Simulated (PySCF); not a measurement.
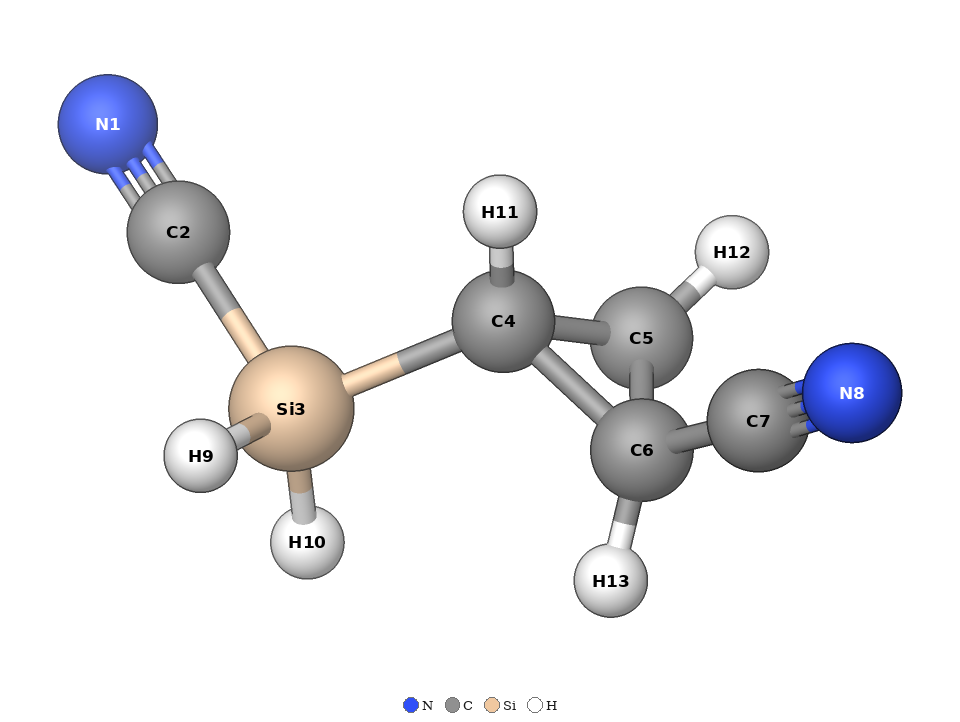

Charge 0, doublet. The geometry was computed by an optimisation with GFN2-xTB. No frequency run is at hand to confirm it as a minimum. Method: UKS B3LYP, pcH-1 on C H N Si, non-relativistic (PySCF 2.14.0). Fermi-contact and spin-dipolar terms alone, no spin-orbit part.

Question. Which nucleus has the largest dipolar (anisotropic) hyperfine coupling?

Answer. 13C at C5: principal values −75.7, −71.5, 147.2 MHz.

List the isotropic and dipolar parts for the nuclei with the largest dipolar parts, one of each equivalent set.

| atom | isotope | a_iso (MHz) | dipolar part (MHz) |
| --- | --- | --- | --- |
| C5 | 13C | 279.9 | −75.7, −71.5, 147.2 |
| H12 | 1H | −12.8 | −33.2, −4.4, 37.5 |
| Si3 | 29Si | −85.3 | −12.7, 6.1, 6.6 |
| H13 | 1H | 62.0 | −6.2, −3.7, 9.9 |
| H11 | 1H | 80.3 | −5.2, −2.2, 7.4 |
| C4 | 13C | −12.1 | −5.9, 0.2, 5.7 |
| H10 | 1H | −1.4 | −3.0, −2.1, 5.1 |
| C7 | 13C | 22.2 | −3.4, −1.2, 4.6 |

The geometry is semi-empirical. Around Si such bond lengths and angles can be off by a tenth of an ångström or more and by several degrees, and values that hang on the shape move with them.

Time and hardware: the PySCF run behind this (13 atoms in its input) took 83 s on one thread of Arm Neoverse V2, with a peak memory of 0.93 GiB. The host was shared with other jobs, which can slow a run.
